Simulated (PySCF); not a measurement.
# C2H4 (ethylene): CISD/STO-6G

What is the vertical singlet–triplet gap of C2H4 (ethylene) at CISD/STO-6G? The job is set up through a Python script.

The results are computed with PySCF 2.14.0.

6 further runs of the same task are left out: 6 set aside as unsound or not needed.

**1. The molecule**

The species is C2H4 (6 atoms), meant as a singlet with charge 0. As SMILES, `C=C`. The coordinates come from a GFN2-xTB relaxation.

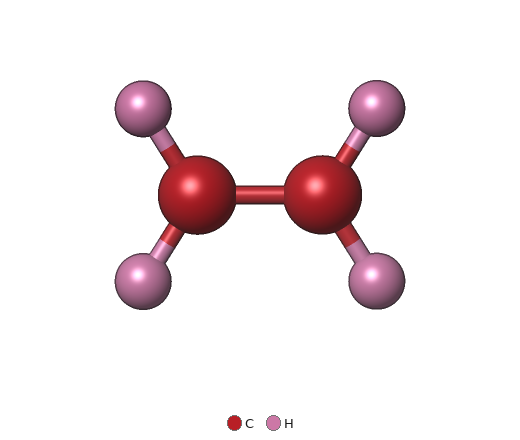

The structure, seen from a chosen angle (carbon red, hydrogen pink).

**2. A single-point energy at CISD/STO-6G**

Input file job.py:

```python
from pyscf import gto, ci

mol = gto.Mole()
mol.atom = '''
C     -0.164179    -1.203359    -0.268757
C      0.163745     1.203226     0.268643
H      0.058922    -2.662643     1.134592
H     -0.673196    -1.832751    -2.137715
H     -0.055274     2.662775    -1.135007
H      0.669984     1.832751     2.138263
'''
mol.basis = 'sto-6g'
mol.unit = 'bohr'
mol.verbose = 4
mol.max_memory = 1860
mol.charge = 0
mol.build()

hf = mol.RHF()
hf.conv_tol = 1e-10
hf.kernel()
if not hf.converged:
    hf = hf.newton().run(hf.mo_coeff, hf.mo_occ)

cisd = ci.CISD(hf, frozen=2)
cisd.kernel()
e_tot = cisd.e_tot
print(f'total energy: {e_tot:.8f} hartree')
```

On the command line:

```bash
OMP_NUM_THREADS=1 python job.py
```

Standard output:

```text
PySCF version 2.14.0

[INPUT] num. atoms = 6
[INPUT] num. electrons = 16
[INPUT] charge = 0
[INPUT] spin (= nelec alpha-beta = 2S) = 0
[INPUT] symmetry False subgroup None
[INPUT] Mole.unit = bohr
[INPUT] Symbol           X                Y                Z      unit          X                Y                Z       unit  Magmom
[INPUT]  1 C     -0.086879785312  -0.636790159355  -0.142220079675 AA   -0.164179000000  -1.203359000000  -0.268757000000 Bohr   0.0
[INPUT]  2 C      0.086650122402   0.636719778786   0.142159753473 AA    0.163745000000   1.203226000000   0.268643000000 Bohr   0.0
[INPUT]  3 H      0.031180179622  -1.409009996416   0.600400230092 AA    0.058922000000  -2.662643000000   1.134592000000 Bohr   0.0
[INPUT]  4 H     -0.356239981683  -0.969850062491  -1.131230061442 AA   -0.673196000000  -1.832751000000  -2.137715000000 Bohr   0.0
[INPUT]  5 H     -0.029249741156   1.409079847808  -0.600619838635 AA   -0.055274000000   2.662775000000  -1.135007000000 Bohr   0.0
[INPUT]  6 H      0.354540264481   0.969850062491   1.131520050553 AA    0.669984000000   1.832751000000   2.138263000000 Bohr   0.0

nuclear repulsion = 33.6658499740406
number of shells = 10
number of NR pGTOs = 84
number of NR cGTOs = 14
basis = sto-6g
ecp = {}

******** <class 'pyscf.scf.hf.RHF'> ********
method = RHF
initial guess = minao
damping factor = 0
level_shift factor = 0
DIIS = <class 'pyscf.scf.diis.CDIIS'>
diis_start_cycle = 1
diis_space = 8
diis_damp = 0
SCF conv_tol = 1e-10
SCF conv_tol_grad = None
SCF max_cycles = 50
direct_scf = True
direct_scf_tol = 1e-13
Set gradient conv threshold to 1e-05
Initial guess from minao.
init E= -78.0311867401396
  HOMO = -0.212718996986614  LUMO = 0.189006801993196  gap/eV = 10.93152
cycle= 1 E= -77.8183682547722  delta_E= 0.213  |g|= 0.156  |ddm|=  2.8
  HOMO = -0.329400623402564  LUMO = 0.321625291007573  gap/eV = 17.71532
cycle= 2 E= -77.8279586293893  delta_E= -0.00959  |g|= 0.0372  |ddm|= 0.267
  HOMO = -0.338323078661795  LUMO = 0.313511111429199  gap/eV = 17.73731
cycle= 3 E= -77.8285616347469  delta_E= -0.000603  |g|= 0.00193  |ddm|= 0.0787
  HOMO = -0.335265860894871  LUMO = 0.316564902013472  gap/eV = 17.73722
cycle= 4 E= -77.828563064759  delta_E= -1.43e-06  |g|= 0.000225  |ddm|= 0.0035
  HOMO = -0.335290245415052  LUMO = 0.316525073585121  gap/eV = 17.73680
cycle= 5 E= -77.8285630879215  delta_E= -2.32e-08  |g|= 1.43e-05  |ddm|= 0.000421
  HOMO = -0.335290615571647  LUMO = 0.316525271498411  gap/eV = 17.73681
cycle= 6 E= -77.8285630880094  delta_E= -8.79e-11  |g|= 3.96e-06  |ddm|= 2.81e-05
  HOMO = -0.335290591423089  LUMO = 0.31652537985133  gap/eV = 17.73682
Extra cycle  E= -77.8285630880135  delta_E= -4.06e-12  |g|= 1.89e-06  |ddm|= 6.7e-06
converged SCF energy = -77.8285630880135

******** <class 'pyscf.ci.cisd.RCISD'> ********
CISD nocc = 6, nmo = 12
frozen orbitals 2
max_cycle = 50
direct = 0
conv_tol = 1e-09
max_cycle = 50
max_space = 12
lindep = 0
nroots = 1
Init t2, MP2 energy = -0.121025408086423
RCISD converged
E(RCISD) = -77.9769606594401  E_corr = -0.1483975714266474
total energy: -77.97696066 hartree
```

It took 0.62 s on 1 thread of Arm Neoverse V2, shared host; peak memory 0.12 GiB.

**3. The triplet**

Input file calc.py:

```python
from pyscf import gto, ci

mol = gto.M(
    atom='''
C       -0.086880      -0.636790      -0.142220
C        0.086650       0.636720       0.142160
H        0.031180      -1.409010       0.600400
H       -0.356240      -0.969850      -1.131230
H       -0.029250       1.409080      -0.600620
H        0.354540       0.969850       1.131520
''',
    basis='sto-6g',
    verbose=3,
    charge=0,
    spin=2,
    max_memory=1860,
)

calc0 = mol.UHF()
calc0.conv_tol = 1e-10
calc0.kernel()
if not calc0.converged:
    calc0 = calc0.newton().run(calc0.mo_coeff, calc0.mo_occ)

cisd = ci.CISD(calc0, frozen=2)
cisd.kernel()
e_final = cisd.e_tot
print('E = %.10f Eh' % e_final)
```

On the command line:

```bash
OMP_NUM_THREADS=1 python calc.py
```

Standard output:

```text
WARN: HOMO 0.189006759434881 >= LUMO -0.212718959990053

converged SCF energy = -77.6952526750431  <S^2> = 2.0212769  2S+1 = 3.0141512
E(UCISD) = -77.79005060605793  E_corr = -0.09479793101481104
E = -77.7900506061 Eh
```

It took 0.68 s on 1 thread of Arm Neoverse V2, shared host; peak memory 0.12 GiB.

**4. Summary of results**

Level: CISD/STO-6G, 2 core orbitals frozen.

| quantity | value |
| --- | --- |
| singlet: total energy | -77.97696 Eh |
| singlet: dipole moment (Hartree–Fock density) | 0.00 D |
| singlet: HOMO energy (Hartree–Fock orbitals) | -9.12 eV |
| singlet: LUMO energy (Hartree–Fock orbitals) | 8.61 eV |
| singlet: HOMO–LUMO gap (Hartree–Fock orbitals) | 17.74 eV |
| singlet: correlation energy (2 core orbitals frozen) | -148.4 mEh |
| triplet: total energy | -77.79005 Eh |
| triplet: dipole moment (Hartree–Fock density) | 0.00 D |
| triplet: HOMO energy (Hartree–Fock orbitals) (highest over α and β) | -5.55 eV |
| triplet: LUMO energy (Hartree–Fock orbitals) (lowest over α and β) | 4.93 eV |
| triplet: correlation energy (2 core orbitals frozen) | -94.8 mEh |
| triplet: ⟨S²⟩ of the reference determinant | 2.021 |
| vertical energy of the triplet above the singlet | 5.086 eV |

In words: At this shape the triplet lies 5.09 eV (491 kJ/mol) above the singlet. In a minimal basis such a difference can be off by several eV, whatever the method. Mulliken charges (singlet) of the mean-field density run from -0.13 on C1 to +0.06 on H3.
